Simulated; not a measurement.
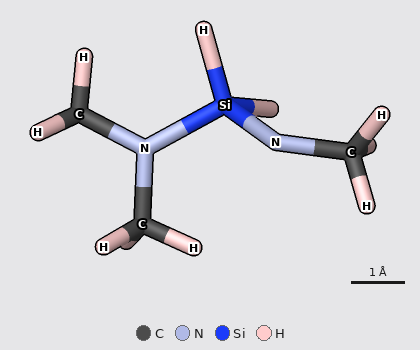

**Figure 1.** The input geometry (stick view, seen at a tilt). Bond lengths as drawn: C–H 1.09 to 1.10 Å, C–N 1.44 Å, H–Si 1.49 Å and N–Si 1.71 Å.

Run report: C₃H₁₁N₂Si, geometry relaxation (part 1 of 2)

- system: C₃H₁₁N₂Si, multiplicity 2
- method: PBE0/def2-SVP, UKS

Figures and captions count atoms from 1; the log counts them from 0 in places.

### The program's output
```
The last accepted step is kept in runs//last_step.txt (removed where the run ends without a failure and the disk answers)
Functional definition: PBE0
  name "PBE0"
  parameter a = 0.25
  parameter kappa = 0.804
  parameter beta = 0.06672455060314922
  exchange = (1 - a)*pbe_x(kappa = kappa, mu = beta*pi^2/3) + a*exact_x
  correlation = pbe_c(beta = beta)
1596 factors; integrals over basis functions are off by at most 4.5e-4 eV
mean field evaluation 1: about -14119.4002 eV, gradient 4.3e1 eV
mean field evaluation 2: about -14111.7036 eV, gradient 5.9e1 eV
mean field evaluation 4: about -14128.7132 eV, gradient 3.3e0 eV
mean field evaluation 8: about -14128.8080 eV, gradient 2.1e-1 eV
mean field evaluation 16: about -14128.8102 eV, gradient 5.0e-3 eV
mean field evaluation 32: about -14128.4476 eV, gradient 4.4e0 eV
mean field -14128.81022845 eV, -519.2241990441 hartree, gradient 1.8e-5 eV, S^2 0.753982; 2 other end points of the search recorded, 0 dependent functions left out
the calculation of the forces begins
reference -14128.81026046 eV, -519.2242002203 hartree; 29, 28 occupied and 114, 115 virtual orbitals, 1596 factors
relax step   1: F+E_penalty+E_count = -14128.81022845 eV  Δ(F+E_penalty+E_count) = +0.000e0 eV  max|allowed force component| = 1.332e0 eV/Å  Δτ_max = 0.0000 Å  (72 SCF iters, accepted)
these checks for a lower state are left out or cut short: starts, cluster_reference, orbital_swaps, neighbouring_geometries, increment
1596 factors; integrals over basis functions are off by at most 4.2e-4 eV
mean field -14128.92840714 eV, -519.2285420309 hartree, gradient 1.6e-5 eV, S^2 0.754065; 0 other end points of the search recorded, 0 dependent functions left out
[... from here on the field's lines of each further geometry are left out, up to the last ...]
relax step   2: F+E_penalty+E_count = -14128.92840714 eV  Δ(F+E_penalty+E_count) = -1.182e-1 eV  max|allowed force component| = 7.097e-1 eV/Å  Δτ_max = 0.1203 Å  (43 SCF iters, accepted)
relax step   3: F+E_penalty+E_count = -14128.96083587 eV  Δ(F+E_penalty+E_count) = -3.243e-2 eV  max|allowed force component| = 2.655e-1 eV/Å  Δτ_max = 0.1725 Å  (37 SCF iters, accepted)
relax step   4: F+E_penalty+E_count = -14128.97086796 eV  Δ(F+E_penalty+E_count) = -1.003e-2 eV  max|allowed force component| = 1.461e-1 eV/Å  Δτ_max = 0.0658 Å  (40 SCF iters, accepted)
relax step   5: F+E_penalty+E_count = -14128.97893772 eV  Δ(F+E_penalty+E_count) = -8.070e-3 eV  max|allowed force component| = 5.741e-1 eV/Å  Δτ_max = 0.1957 Å  (43 SCF iters, accepted)
relax step   6: F+E_penalty+E_count = -14128.99574979 eV  Δ(F+E_penalty+E_count) = -1.681e-2 eV  max|allowed force component| = 2.127e-1 eV/Å  Δτ_max = 0.0842 Å  (40 SCF iters, accepted)
relax step   7: F+E_penalty+E_count = -14129.00405717 eV  Δ(F+E_penalty+E_count) = -8.307e-3 eV  max|allowed force component| = 2.212e-1 eV/Å  Δτ_max = 0.2000 Å  (42 SCF iters, accepted)
relax step   8: F+E_penalty+E_count = -14128.83860260 eV  Δ(F+E_penalty+E_count) = +1.655e-1 eV  max|allowed force component| = 1.073e0 eV/Å  Δτ_max = 0.1650 Å  (43 SCF iters, rejected (line search))
relax step   9: F+E_penalty+E_count = -14129.01234214 eV  Δ(F+E_penalty+E_count) = -8.285e-3 eV  max|allowed force component| = 3.401e-1 eV/Å  Δτ_max = 0.0825 Å  (39 SCF iters, accepted)
relax step  10: F+E_penalty+E_count = -14129.01751013 eV  Δ(F+E_penalty+E_count) = -5.168e-3 eV  max|allowed force component| = 7.704e-2 eV/Å  Δτ_max = 0.0522 Å  (38 SCF iters, accepted)
relax step  11: F+E_penalty+E_count = -14129.01755820 eV  Δ(F+E_penalty+E_count) = -4.807e-5 eV  max|allowed force component| = 6.446e-2 eV/Å  Δτ_max = 0.0723 Å  (40 SCF iters, accepted)
relax step  12: F+E_penalty+E_count = -14129.01889543 eV  Δ(F+E_penalty+E_count) = -1.337e-3 eV  max|allowed force component| = 3.537e-2 eV/Å  Δτ_max = 0.0232 Å  (41 SCF iters, accepted)
relax step  13: F+E_penalty+E_count = -14129.01929332 eV  Δ(F+E_penalty+E_count) = -3.979e-4 eV  max|allowed force component| = 1.217e-2 eV/Å  Δτ_max = 0.0200 Å  (34 SCF iters, accepted)
relax step  14: F+E_penalty+E_count = -14129.01950636 eV  Δ(F+E_penalty+E_count) = -2.130e-4 eV  max|allowed force component| = 1.059e-2 eV/Å  Δτ_max = 0.0259 Å  (39 SCF iters, accepted)
relax step  15: F+E_penalty+E_count = -14129.01958453 eV  Δ(F+E_penalty+E_count) = -7.817e-5 eV  max|allowed force component| = 6.759e-3 eV/Å  Δτ_max = 0.0204 Å  (34 SCF iters, accepted)
the calculation of the forces begins
reference -14129.01964441 eV, -519.2318949385 hartree; 29, 28 occupied and 114, 115 virtual orbitals, 1596 factors
relax step  16: F+E_penalty+E_count = -14129.01961201 eV  Δ(F+E_penalty+E_count) = -2.748e-5 eV  max|allowed force component| = 6.534e-3 eV/Å  Δτ_max = 0.0197 Å  (30 SCF iters, accepted)
1596 factors; integrals over basis functions are off by at most 3.9e-4 eV
mean field evaluation 160: about -14129.0196 eV, gradient 1.1e-3 eV
```

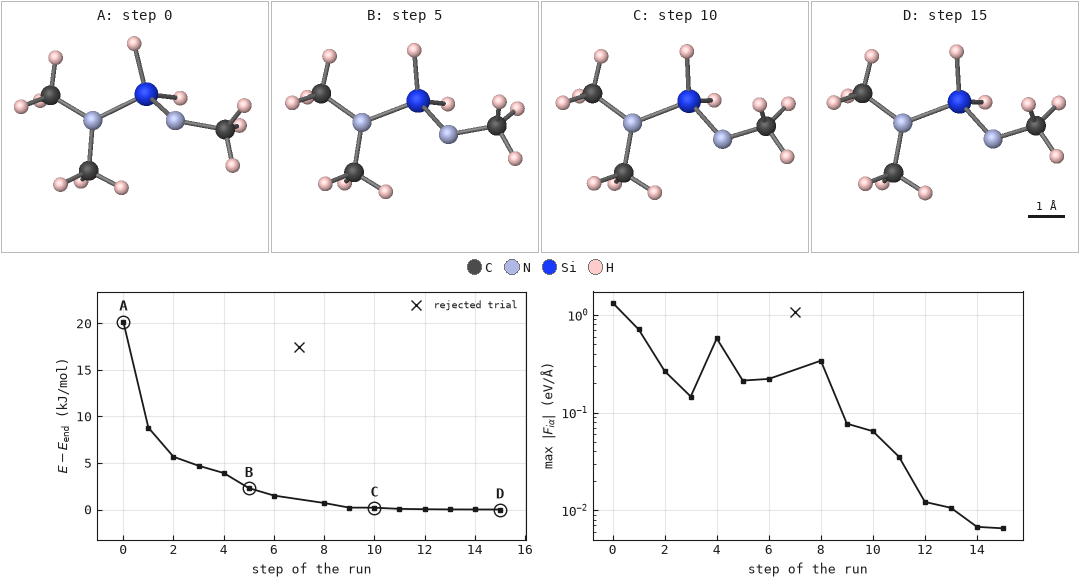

**Figure 2.** Frames of the relaxation (ball-and-stick view, seen at a tilt) above the curves, on which the letters mark them (the first geometry is step 0 here and step 1 in the log).

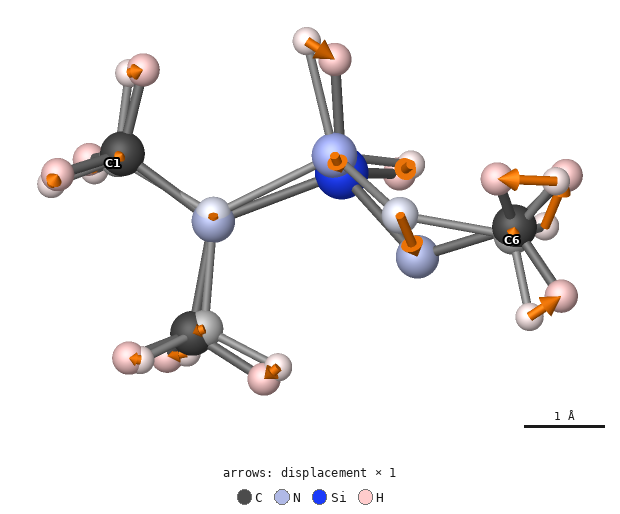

**Figure 3.** Start (faint) and end (solid) with the displacements as orange arrows, at true length (ball-and-stick view, seen at a tilt). The two geometries are laid on each other by the best rigid fit. The energy falls by 20.2 kJ/mol in 15 geometry steps. The largest force component goes from 1.3 to 0.0065 eV/Å. The line search rejected the trial step at point 7 (counted from 0) and went back. H17 moves most after the best rigid fit: 0.82 Å. Largest moves by element: H 0.82 Å, N 0.78 Å, Si 0.34 Å, C 0.16 Å. Among the contacts that change: Si4–N5 1.714 → 1.750 Å, N5–C6 1.439 → 1.416 Å, C6–H17 1.092 → 1.110 Å, Si4–H14 1.494 → 1.508 Å. Among the angles that change: N5–C6–H17 110.4° → 114.7°, N2–Si4–H13 103.4° → 106.6°, N5–C6–H16 112.3° → 109.1°. (Atoms are counted from 1 in the order of the input.)

```
mean field -14129.01961201 eV, -519.2318937480 hartree, gradient 1.7e-5 eV, S^2 0.754221; 3 other end points of the search recorded, 0 dependent functions left out
the calculation of the forces begins
reference -14129.01964441 eV, -519.2318949385 hartree; 29, 28 occupied and 114, 115 virtual orbitals, 1596 factors
Total energy: -14129.01964441 eV, -519.2318949385 hartree
Atom 0 at     1.055174    -1.923673    -1.512221 Å, force     0.001048     0.002671    -0.003123 eV/Å
Atom 1 at     0.384537    -0.691652    -1.191019 Å, force     0.001639    -0.005081     0.001512 eV/Å
Atom 2 at     0.722268     0.422966    -2.041755 Å, force    -0.001814    -0.001561    -0.000477 eV/Å
Atom 3 at    -0.979405    -0.626829    -0.134088 Å, force     0.005357     0.002446    -0.003673 eV/Å
Atom 4 at    -0.990800     0.954570     0.615174 Å, force     0.003100     0.006447     0.000433 eV/Å
Atom 5 at    -1.658107     1.250526     1.828508 Å, force    -0.006534    -0.006047    -0.001071 eV/Å
Atom 6 at     0.793147    -2.308018    -2.519277 Å, force     0.001064    -0.000482     0.001883 eV/Å
Atom 7 at     0.800810    -2.708126    -0.782723 Å, force    -0.000278     0.000204     0.000320 eV/Å
Atom 8 at     2.154150    -1.793894    -1.490543 Å, force    -0.001820     0.000355    -0.000209 eV/Å
Atom 9 at     0.240707     1.339895    -1.671936 Å, force    -0.000072    -0.000048     0.000586 eV/Å
Atom 10 at     1.814335     0.599606    -2.040354 Å, force     0.000091    -0.000666     0.000055 eV/Å
Atom 11 at     0.415767     0.265175    -3.095950 Å, force     0.000127     0.001378    -0.001023 eV/Å
Atom 12 at    -0.843640    -1.783750     0.811769 Å, force    -0.006330     0.001275    -0.002025 eV/Å
Atom 13 at    -2.333965    -0.721843    -0.790058 Å, force     0.002117    -0.003428     0.004865 eV/Å
Atom 14 at    -1.804462     2.335273     1.973826 Å, force     0.001919     0.000486     0.001238 eV/Å
Atom 15 at    -1.037923     0.897525     2.680592 Å, force     0.000577     0.001358    -0.001193 eV/Å
Atom 16 at    -2.636134     0.741329     1.956105 Å, force    -0.000191     0.000693     0.001901 eV/Å
Dipole moment:     0.001195    -0.104967     0.113409 e Å
```

### Trajectory as extended XYZ (Å, eV, eV/Å), 13 of the 16 frames kept, from step=1 to step=16
```
17
Properties=species:S:1:pos:R:3:forces:R:3 step=1 energy=-14128.81023
C     1.0620   -1.9167   -1.6282   -0.1472   0.2507   0.1316
N     0.4006   -0.7425   -1.1231    0.1563   0.0129  -0.3443
C     0.6016    0.4343   -1.9301   -0.0503  -0.2601   0.1991
Si   -0.7819   -0.7790    0.1167   -0.1829  -0.8598  -0.4643
N    -0.5709    0.5728    1.1486    0.0855   1.3319   1.3025
C    -1.6623    1.3187    1.7176    0.5960  -0.5991  -0.8827
H     0.7007   -2.2018   -2.6271   -0.0761  -0.1045  -0.2665
H     0.8975   -2.7631   -0.9587   -0.0061  -0.2530   0.1536
H     2.1454   -1.7531   -1.7072    0.2764   0.0119  -0.0166
H     0.1071    1.2945   -1.4739   -0.0848   0.2787   0.0973
H     1.6702    0.6724   -2.0187    0.2476   0.1016  -0.0126
H     0.2057    0.3119   -2.9488   -0.1064   0.0016  -0.2815
H    -0.5875   -2.1224    0.7403   -0.0454   0.0571   0.2729
H    -2.2042   -0.6589   -0.3239   -0.2727  -0.0958  -0.2851
H    -1.4966    2.3994    1.6102    0.1705   0.2021   0.1509
H    -1.7937    1.1131    2.7900    0.1625  -0.1039   0.2259
H    -2.5971    1.0698    1.2121   -0.7229   0.0276   0.0199
17
Properties=species:S:1:pos:R:3:forces:R:3 step=2 energy=-14128.92841
C     1.0730   -1.9243   -1.6206   -0.0773   0.1296   0.0491
N     0.3886   -0.7454   -1.1527    0.1444  -0.0355  -0.1892
C     0.6093    0.4292   -1.9600   -0.0453  -0.1200   0.0851
Si   -0.8096   -0.7613    0.0812   -0.1993  -0.5143  -0.3472
N    -0.5891    0.6135    1.1143   -0.1298   0.7097   0.6829
C    -1.6729    1.3114    1.7337    0.2550  -0.2940  -0.3986
H     0.7354   -2.2387   -2.6267   -0.0102  -0.0313  -0.0577
H     0.9084   -2.7661   -0.9353   -0.0080  -0.0654   0.0406
H     2.1624   -1.7517   -1.6815    0.0746   0.0001  -0.0037
H     0.1155    1.3029   -1.5135   -0.0209   0.0754   0.0277
H     1.6854    0.6657   -2.0321    0.0706   0.0272  -0.0012
H     0.2265    0.3098   -2.9913   -0.0228   0.0140  -0.0793
H    -0.6257   -2.0670    0.7955   -0.0347   0.1120   0.1035
H    -2.2304   -0.6815   -0.4224   -0.0044  -0.0420  -0.0635
H    -1.5009    2.4021    1.6881    0.0111   0.0167   0.0719
H    -1.7082    1.0615    2.8144    0.0591  -0.0185  -0.0322
H    -2.6712    1.0890    1.3050   -0.0622   0.0360   0.1116
17
Properties=species:S:1:pos:R:3:forces:R:3 step=3 energy=-14128.96084
C     1.0796   -1.9325   -1.6105   -0.0114  -0.0035   0.0031
N     0.3807   -0.7460   -1.1901   -0.0026  -0.0386   0.0098
C     0.6305    0.4199   -1.9989   -0.0065   0.0300  -0.0040
Si   -0.8463   -0.7259    0.0240    0.0196  -0.0901   0.0318
N    -0.6170    0.6775    1.0598   -0.1632   0.1160  -0.0571
C    -1.6814    1.2962    1.7656   -0.0711  -0.1482   0.1805
H     0.7756   -2.2734   -2.6226    0.0118   0.0132   0.0434
H     0.8949   -2.7628   -0.9111   -0.0010   0.0191  -0.0214
H     2.1743   -1.7623   -1.6404   -0.0327  -0.0016   0.0034
H     0.1359    1.3049   -1.5675    0.0149  -0.0203  -0.0064
H     1.7130    0.6491   -2.0445   -0.0259  -0.0075  -0.0027
H     0.2717    0.3042   -3.0428    0.0130  -0.0010   0.0260
H    -0.6821   -1.9739    0.8432   -0.0245   0.0555  -0.0626
H    -2.2560   -0.6801   -0.5219    0.0704   0.0230   0.0290
H    -1.5713    2.3994    1.7485   -0.0141  -0.0763   0.0240
H    -1.5808    1.0204    2.8457   -0.0424   0.0918  -0.2397
H    -2.7247    1.0343    1.4596    0.2655   0.0385   0.0427
17
Properties=species:S:1:pos:R:3:forces:R:3 step=5 energy=-14128.97894
C     1.0701   -1.9475   -1.5845   -0.0197   0.0148   0.0122
N     0.3915   -0.7343   -1.2111    0.0406  -0.0137   0.0456
C     0.6777    0.4083   -2.0406    0.0173   0.0245  -0.0316
Si   -0.8595   -0.6493   -0.0289    0.0246   0.1056   0.0742
N    -0.6840    0.8495    0.8868   -0.5741   0.0702   0.3153
C    -1.7033    1.2662    1.8118    0.2680   0.1003  -0.0560
H     0.7844   -2.3046   -2.5941   -0.0095  -0.0011  -0.0116
H     0.8442   -2.7570   -0.8734   -0.0024   0.0147   0.0022
H     2.1687   -1.8077   -1.5899   -0.0107   0.0114   0.0072
H     0.2074    1.3125   -1.6241    0.0059  -0.0086   0.0020
H     1.7655    0.6055   -2.0863    0.0015  -0.0122   0.0016
H     0.3205    0.2814   -3.0825    0.0010   0.0009  -0.0098
H    -0.7281   -1.8563    0.8450   -0.0011  -0.0361   0.0233
H    -2.2573   -0.6125   -0.5857   -0.0399  -0.0021  -0.0280
H    -1.7687    2.3792    1.8540    0.0451  -0.3420  -0.0025
H    -1.3986    0.9520    2.8423   -0.0338   0.0685  -0.2917
H    -2.7339    0.8636    1.6571    0.2872   0.0048  -0.0525
```

Time and hardware: the run behind this (17 atoms in its input) needed 39 s of wall time on 8 threads of Arm Neoverse V2. Command: `dft run in.yaml --threads 8 --pin off --max-ram 17400MiB --events-out events.jsonl --progress --plain --runs-dir runs`. The host was shared with other jobs. The program was a development build.
